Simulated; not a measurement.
# Calculations on CH4SSi

Part 1: Relaxation

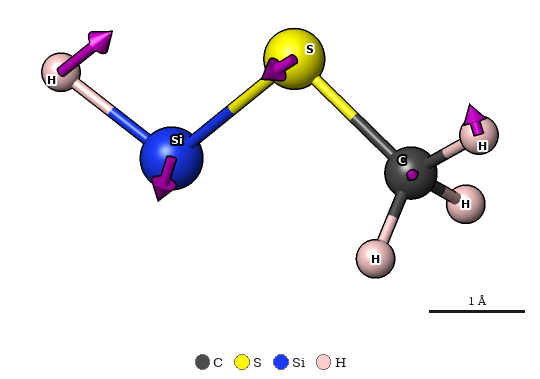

This is a relaxation of CH4SSi. The starting structure is drawn; purple arrows show the displacements, 3 times their true length. The two geometries are superimposed by the best rigid fit.

A ball-and-stick model, seen at a tilt.

The run was meant to prepare an end point of a later path (torsion) calculation, from a guessed geometry; whether the relaxed structure still is that end point isn't judged here.

Level of theory: RKS B3LYP-D4/def2-SVP.

Input file:
```yaml
crystal:
  periodic: [false, false, false]
  atoms:
    - { symbol: C, position_ang: [-0.8138, 0.6434, -0.3067] }
    - { symbol: S, position_ang: [-0.1313, -0.3543, 0.9605] }
    - { symbol: Si, position_ang: [1.6287, -1.1128, 0.0323] }
    - { symbol: H, position_ang: [-1.7157, 1.136, 0.0578] }
    - { symbol: H, position_ang: [-0.1826, 1.4947, -0.6102] }
    - { symbol: H, position_ang: [-1.0985, 0.1139, -1.2098] }
    - { symbol: H, position_ang: [2.3744, -1.9888, 1.0304] }
basis:
  gaussian: { orbitals: def2-SVP }
hamiltonian:
  xc: b3lyp
  dispersion: d4
relax:
  f_tol: 0.015
  max_steps: 40
output:
  orbitals: {}
```

Run as
```bash
dft run input.yaml --threads 1 --pin off --max-ram 2048MiB --backend cpu --events-out ev --progress --plain --runs-dir out
```

### Describe the change and its energy.

The atom that moves furthest after the best rigid fit is H7 (0.28 Å). Largest moves by element: H 0.28 Å, Si 0.18 Å, S 0.16 Å, C 0.04 Å. Near-neighbour distances that change, for instance: C1–S2 1.751 → 1.841 Å, C1–H6 1.085 → 1.098 Å, C1–H4 1.090 → 1.099 Å, Si3–H7 1.523 → 1.531 Å. Among the angles between lasting bonds that change: S2–Si3–H7 108.9° → 89.1°, H4–C1–H5 102.5° → 109.2°, S2–C1–H5 114.6° → 110.7°. The energy falls by 34.3 kJ/mol in 5 geometry steps. The largest force component goes from 1.8 to 0.01 eV/Å.

Part 2: Relaxation

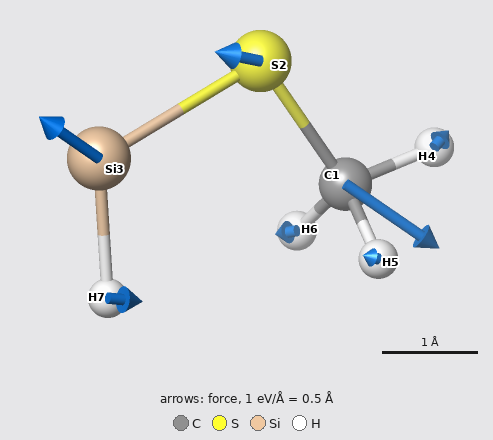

Starting geometry of CH$_{4}$SSi with the computed forces as blue arrows. Style: ball-and-stick. Shown at a tilt.

The run was meant to prepare an end point of a later path (torsion) calculation, from a guessed geometry; whether the relaxed structure still is that end point isn't judged here.

Level of theory: RKS B3LYP-D4/def2-SVP.

Input
```yaml
crystal:
  periodic: [false, false, false]
  atoms:
    - { symbol: C, position_ang: [-0.8138, 0.6434, -0.3067] }
    - { symbol: S, position_ang: [-0.1313, -0.3543, 0.9605] }
    - { symbol: Si, position_ang: [1.6287, -1.1128, 0.0323] }
    - { symbol: H, position_ang: [-1.7157, 1.136, 0.0578] }
    - { symbol: H, position_ang: [-0.1826, 1.4947, -0.6102] }
    - { symbol: H, position_ang: [-1.0985, 0.1139, -1.2098] }
    - { symbol: H, position_ang: [1.69843, -0.58822, -1.39585] }
basis:
  gaussian: { orbitals: def2-SVP }
hamiltonian:
  xc: b3lyp
  dispersion: d4
relax:
  f_tol: 0.015
  max_steps: 40
output:
  orbitals: {}
```

Launched with:
```bash
dft run input.yaml --threads 1 --pin off --max-ram 2048MiB --backend cpu --events-out ev --progress --plain --runs-dir out
```

What follows when this structure is relaxed?

It isn't relaxed: the largest force vector, on C1, is 2.48 eV/Å. The final displacements follow the starting forces only in part (cosine between the two patterns 0.71). After 5 accepted moves (6 points after the start) the energy has fallen by 33.6 kJ/mol. Largest force component: 2 eV/Å at the start, 0.0061 eV/Å at the end. The line search rejected the trial step at point 5 of the run, counted from 0. The largest move after the best rigid fit is that of H7, 0.17 Å. Largest moves by element: H 0.17 Å, Si 0.16 Å, S 0.11 Å, C 0.09 Å. Some distances before and after: C1–S2 1.751 → 1.841 Å, Si3–H7 1.523 → 1.536 Å, C1–H6 1.085 → 1.098 Å, C1–H4 1.090 → 1.099 Å. Among the angles between lasting bonds that change: S2–Si3–H7 108.9° → 94.6°, C1–S2–Si3 102.1° → 109.4°, H4–C1–H5 102.5° → 109.5°. The run took 16 s on 1 thread of Arm Neoverse V2, on a shared host, peak memory 0.23 GiB.

Part 3: Path

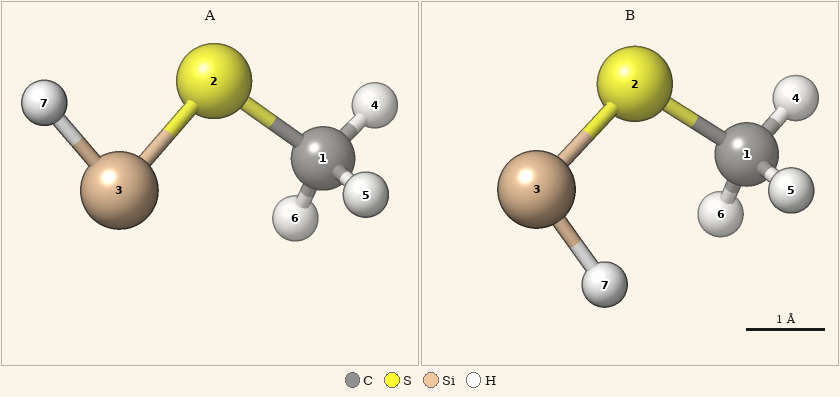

The two relaxed end points of a path for CH₄SSi. Style: ball-and-stick. Shown at a tilt.

The calculation used RKS B3LYP-D4/def2-SVP.

Settings: 7 movable images; climbing image; force threshold 0.03 eV/Å; iteration limit 60.

Start:
```xyz
7

C    -0.8231    0.6749   -0.3216
S     0.0182   -0.4038    0.9101
Si    1.7450   -1.1162   -0.1099
H    -1.7282    1.0728    0.1575
H    -0.1726    1.5100   -0.6147
H    -1.1089    0.0980   -1.2115
H     2.1309   -1.9037    1.1445
```

End:
```xyz
7

C    -0.6757    0.5475   -0.2513
S    -0.2671   -0.3754    1.2884
Si    1.5488   -1.4596    1.0061
H    -1.6128    1.0942   -0.0731
H     0.1250    1.2595   -0.4896
H    -0.8118   -0.1516   -1.0866
H     1.7548   -0.9825   -0.4396
```

Predict the minimum-energy path and its barrier.

Answer. Forward barrier 0.93 eV, backward barrier 0.84 eV, with image 4 at the top; the reaction energy is +0.09 eV. The motion is a rotation about the S2–Si3 bond by about 180°. No bond forms or breaks between the ends. Among the angles between lasting bonds that change up to the highest image: C1–S2–Si3 104.3° → 91.2°, S2–Si3–H7 89.1° → 97.5°. The band converged in 11 iterations. The largest component of the band force went from 25 to 0.023 eV/Å. The climbing image converged on the top of the path. Its vibrational analysis gives one imaginary mode (545i cm⁻¹), as a transition state must have.

Energies of the converged images:

```json
{"image": "0", "path (Å)": "0.00", "E (eV)": "0.000"}
{"image": "1", "path (Å)": "0.49", "E (eV)": "0.047"}
{"image": "2", "path (Å)": "0.98", "E (eV)": "0.333"}
{"image": "3", "path (Å)": "1.47", "E (eV)": "0.719"}
{"image": "4", "path (Å)": "1.95", "E (eV)": "0.930"}
{"image": "5", "path (Å)": "2.41", "E (eV)": "0.662"}
{"image": "6", "path (Å)": "2.87", "E (eV)": "0.238"}
{"image": "7", "path (Å)": "3.33", "E (eV)": "0.087"}
{"image": "8", "path (Å)": "3.79", "E (eV)": "0.087"}
```

The geometry at the top of the path:

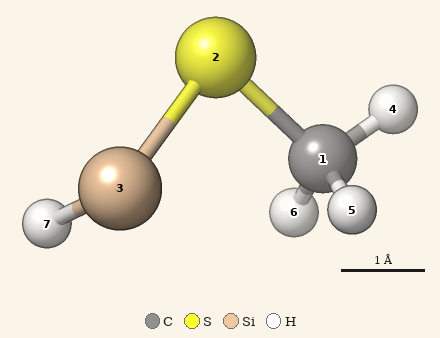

Cost: 2.5 min on 1 thread of Arm Neoverse V2, with other jobs on the host, peak memory 0.24 GiB.
